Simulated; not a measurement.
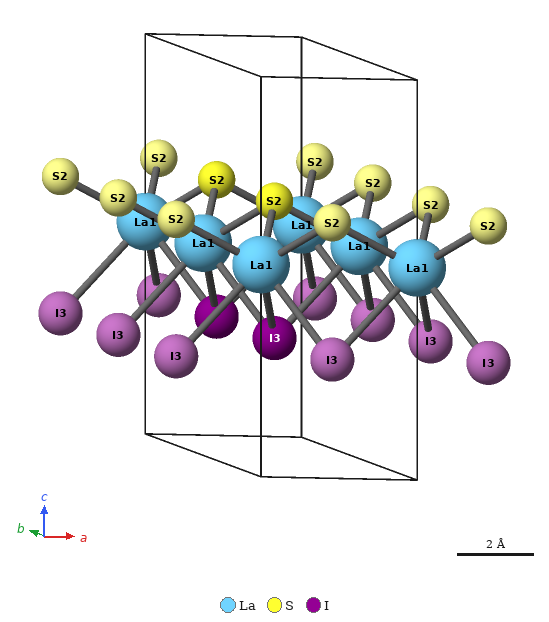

*The structure as given in the input (ball-and-stick view of the 1 × 2 repeat of the cell, with the vacuum cut short, seen slightly off an axis; neighbours outside the cell are drawn fainter; atoms are numbered from 1 in the order of the input).*

## Single-point calculation of LaSI

- system: LaSI (slab, 3 atoms in the cell)
- method: DFT, PBE, dispersion d3bj, plane waves, PAW, no spin polarisation

Some settings of this run were made unusual or wrong on purpose. Figures and captions count atoms from 1; the log counts them from 0 in places.

The input
```yaml
crystal:
  lattice:
    - [4.1543523037, 0.0, 0.0]
    - [-2.0771761518, 3.6711986033, 0.0]
    - [0.0, 0.0, 32.0]
  atoms:
    - { symbol: La, position: [0.0012880546, 0.0025761092, 0.5101327967] }
    - { symbol: S, position: [0.3322136632, 0.6644273265, 0.55184949] }
    - { symbol: I, position: [0.3331649488, 0.6663298977, 0.4380177133] }
  periodic: [true, true, false]
basis:
  ecutwfc: 420
kpoints:
  mp_grid: { grid: [6, 5, 2] }
hamiltonian:
  xc: pbe
  dispersion: d3bj
scf:
  occupations: { method: gaussian, width: 0.02 }
  max_iter: 100
output:
  forces: true
  eigenvalues: true
  stress: true
```

Launched with:
```bash
dft run input.yaml --threads 2 --pin off --max-ram 5632MiB --backend cpu --events-out ev --progress --plain --runs-dir out
```

Output
```
Warning: crystal.symmetry: narrowed to the stabiliser of the k-point mesh — unitary ops 2 → 1; excluded 1 operation that carries a point of the 6×5×2 mesh (shift [0, 0, 0]) off the mesh (the run samples exactly the mesh kpoints.mp_grid names, as under crystal.symmetry.detect: false, and its converged state has the mesh's symmetry, not the crystal's; ε∞, the Born charges and the force constants of a linear response (`dielectric:` by the response, `phonons.method: dfpt`) are averaged over those of the crystal's operations that the state keeps within a tolerance, where `mesh_tensors`, `unaveraged_element` or `gamma_mean_max_change_ev_ang2` stands beside them; a row that `dielectric.field_direction` solves alone is averaged likewise, with nothing beside; a Γ-centred mesh of equal divisions is mapped onto itself by every operation and keeps the whole group, as does a half-shifted one under kpoints.further_shifts: images)
Engine: dft, aarch64-unknown-linux-gnu
Pseudopotentials: kind: paw
Pseudopotential: La, paw, valence charge 11, recommended cutoff 420 eV (normal), La.paw
Pseudopotential: S, paw, valence charge 6, recommended cutoff 420 eV (normal), S.paw
Pseudopotential: I, paw, valence charge 17, recommended cutoff 420 eV (normal), I.paw
Functional definition: PBE
  parameter kappa = 0.804
  parameter beta = 0.06672455060314922
  exchange = pbe_x(kappa = kappa, mu = beta*pi^2/3)
  correlation = pbe_c(beta = beta)
Crystal: 3 atoms, lattice volume = 488.046 Å³
Basis set: ecut = 420 eV, 9485 PW (Γ), exchange–correlation on 60×60×432 points (8 copies of the dense FFT grid, shifted against one another)
Bands: 21, of which v1, the nominal top of the filled ones, is band 17 counted from 1 (16 counted from 0)
Symmetry: 1 space group operations
k-points: 32 of 60 (time reversal used)
Non-local potential: La, projectors of the file, l = 0: 3, l = 1: 2, l = 2: 2, l = 3: 3
Non-local potential: S, projectors of the file, l = 0: 2, l = 1: 2, l = 2: 2
Non-local potential: I, projectors of the file, l = 0: 2, l = 1: 2, l = 2: 2, l = 3: 2
PAW form: soft (Blöchl's): semilocal exchange-correlation on the pseudo side does not see the compensation charge
PAW one-centre angular grid: La, 590 points (default); XC on 64 Gauss nodes
PAW one-centre angular grid: S, 110 points (default); XC on 64 Gauss nodes
PAW one-centre angular grid: I, 590 points (default); XC on 64 Gauss nodes
Initial density: superposition of atomic densities (neutral atoms: chi_scale 0, normalization atom), corrected by the library's trained network
Initial wavefunctions: pseudopotential atomic-orbital guess
Functional: x = pbe(κ = 0.804, μ = 0.2195149727645171), c = pbe(β = 0.06672455060314922)
SCF iter   1: F=—  HF=-14670.807514 eV  |F-HF|=—  |Δ(HF+E_count)|=         —  Δρ=1.34e-3  dr2=1.03e-2  ethr=1.77e-3  ⟨swp⟩=10.5  Hψ=4357  notcnv=0
preconditioner: auto → Resta (q_TF=auto, 1.750 Å⁻¹)  ε∞=1.6  [insulator: Δε(μ)=2.627 eV  Ē_g=9.861 eV  σ=0.020 eV  W_gap=1.00  n_scr=34 (ndim 8)  ℏωp=7.9 eV  f_vac=0.765  D(μ)=0.00/eV (n_scr^D=0)  ε∞_Penn≈1.6  vacuum switching on, ρ_ref=7.1e-3 e/Å³]
SCF iter   2: F=—  HF=-14670.809558 eV  |F-HF|=—  |Δ(HF+E_count)|=   2.04e-3  Δρ=6.99e-4  dr2=3.80e-3  ethr=3.04e-5  ⟨swp⟩=5.6  Hψ=2190  notcnv=0
SCF iter   3: F=—  HF=-14670.810805 eV  |F-HF|=—  |Δ(HF+E_count)|=   1.25e-3  Δρ=4.06e-4  dr2=2.47e-3  ethr=1.12e-5  ⟨swp⟩=3.8  Hψ=1387  notcnv=0
SCF iter   4: F=—  HF=-14670.811266 eV  |F-HF|=—  |Δ(HF+E_count)|=   4.62e-4  Δρ=1.28e-4  dr2=7.43e-5  ethr=7.26e-6  ⟨swp⟩=2.6  Hψ=1077  notcnv=0
SCF iter   5: F=—  HF=-14670.811341 eV  |F-HF|=—  |Δ(HF+E_count)|=   7.45e-5  Δρ=5.05e-5  dr2=1.92e-5  ethr=2.19e-7  ⟨swp⟩=3.6  Hψ=1495  notcnv=0
SCF iter   6: F=—  HF=-14670.811348 eV  |F-HF|=—  |Δ(HF+E_count)|=   7.15e-6  Δρ=1.34e-5  dr2=1.09e-6  ethr=5.64e-8  ⟨swp⟩=2.9  Hψ=1055  notcnv=0
SCF iter   7: F=—  HF=-14670.811349 eV  |F-HF|=—  |Δ(HF+E_count)|=   6.24e-7  Δρ=4.79e-6  dr2=1.15e-7  ethr=3.21e-9  ⟨swp⟩=3.2  Hψ=1349  notcnv=0
SCF iter   8: F=-14670.811349 eV  HF=-14670.811349 eV  |F-HF|=4.90e-8  |Δ(HF+E_count)|=   2.93e-7  Δρ=1.40e-6  dr2=9.91e-9  ethr=2.94e-10  ⟨swp⟩=10.5  Hψ=3864  notcnv=0
SCF 1 converged in 8 iterations: F = -14670.811349 eV  dr2 = 9.91e-9
  greatest PAW one-centre occupation: 0.999 electrons in one spin orbital (limit 2), on the I atom at site 2 (counted from 0), in its partial waves of l = 2
```

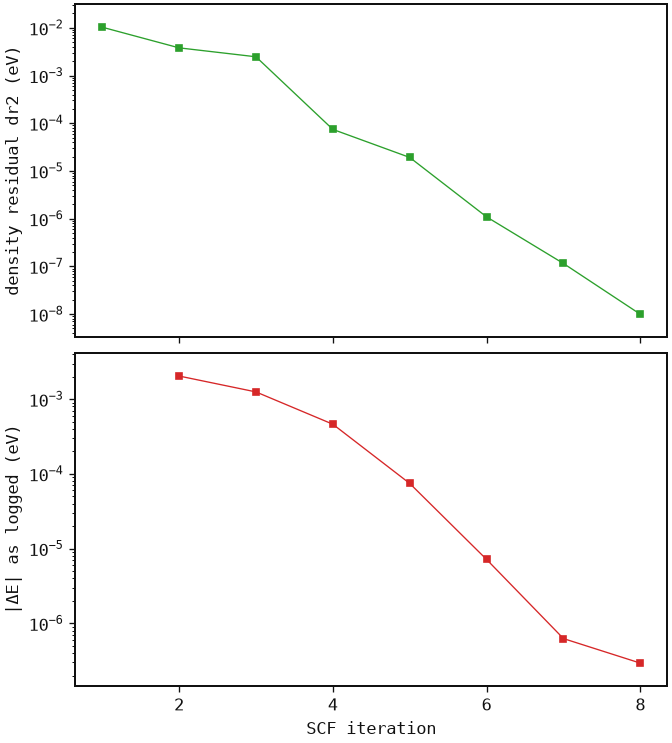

*Convergence of the self-consistent field: density residual dr2 and size of the energy change against the SCF iteration.*

The residual falls at every step.

```
SCF converged after 8 iterations
Free energy (F): -14670.811349 eV
Harris-Foulkes:  -14670.811349 eV  (|F-HF|=4.90e-8)
Internal energy: -14670.811349 eV  (E = F + TS)
E sigma→0 (E₀):  -14670.811349 eV
Fermi energy:    -5.515902 eV
--- Per-component energies (eV) ---
  E_band       = -872.110897
  E_kinetic    = 487.841798
  E_local      = -45108.787033  (includes V_loc(G=0)·N_el)
  E_nonlocal   = 34.185292
  E_hartree    = 22282.403569
  E_xc         = -364.810358
  E_vxc        = -363.836648  (∫ρ·V_xc dr)
  E_paw        = -10833.881329  (= ΣΔE_a)
  E_vpaw       = -486.319809  (= ΣTr[D̂ρ^β])
  E_aug_tail   = -0.000013  (compensation charges beyond the density's cutoff)
  E_ewald      = 18832.897497
  E_disp       = -0.660772  (pairwise vdW)
  E_smearing   = -0.000000  (= −TS)
  E_closure    = 0.000000  (closes the sum)
  Σ components = -14670.811349   (vs F -14670.811349, Δ=0.00e0)
--- Forces (eV/Å), atoms counted from 1 ---
  atom   1  La    -0.00012690     0.00704702    -0.00267032
  atom   2  S      0.00028723    -0.00465552    -0.00494736
  atom   3  I     -0.00016122    -0.00239556     0.00763222
  max |Σ_I F_I| component: 1.45e-5 eV/Å
--- 2D stress c σ (N/m, compression-positive) ---
        0.771053      -0.000939       0.000000
       -0.000939       0.367650       0.000000
        0.000000       0.000000       0.000000
  P = ½ c Tr σ = 0.5694 N/m
--- Band table (eV; the first three rows and the last of 32) ---
  k-point 0: bands = ["-50.2002", "-50.1998", "-50.1985", "-50.1961", "-50.1960", "-37.9976", "-21.9751", "-21.5935", "-21.5850", "-18.0695", "-16.7499", "-8.9678", "-7.9340", "-7.8593", "-7.2481", "-6.9875", "-6.8974", "-3.9376", "-3.3599", "-3.3035", "-3.2682"]
  k-point 1: bands = ["-50.2002", "-50.1998", "-50.1985", "-50.1961", "-50.1960", "-37.9976", "-21.9751", "-21.5935", "-21.5850", "-18.0695", "-16.7499", "-8.9678", "-7.9340", "-7.8593", "-7.2481", "-6.9875", "-6.8974", "-3.9376", "-3.3599", "-3.3035", "-3.2682"]
  k-point 2: bands = ["-50.2000", "-50.1998", "-50.1985", "-50.1960", "-50.1960", "-37.9839", "-21.9497", "-21.8059", "-21.6244", "-17.8982", "-16.7081", "-8.8161", "-8.1971", "-7.6965", "-7.6910", "-7.0881", "-7.0510", "-4.0000", "-3.3510", "-3.3287", "-3.2896"]
  k-point 31: bands = ["-50.2002", "-50.1996", "-50.1982", "-50.1961", "-50.1955", "-37.9540", "-22.2874", "-21.7501", "-21.7134", "-17.6688", "-16.6132", "-9.0495", "-8.6618", "-7.9995", "-7.5280", "-7.2788", "-6.9104", "-4.0928", "-3.4365", "-3.3445", "-3.2338"]
```

What the run reported

| quantity | value |
| --- | --- |
| outcome | converged |
| electrons treated | 34 |
| free energy | −14670.8113 eV |
| Fermi energy | −5.516 eV |
| gap on the k-point mesh | 2.65 eV |
| largest force (length of the vector) | 0.008 eV/Å |
| hardware | 2 threads of Arm Neoverse V1, 24 GiB of memory available, shared host |
| wall time | 18 s (CPU time 36 s) |
| peak memory | 0.73 GiB |

Remarks

This input holds a deliberate fault: a mesh that breaks the symmetry (`kpoints.mp_grid.grid`). The run converged; whether the setting changed the result can't be told without a sound run beside it. Warnings of the run: the k-point mesh lowers the symmetry that the run can use.
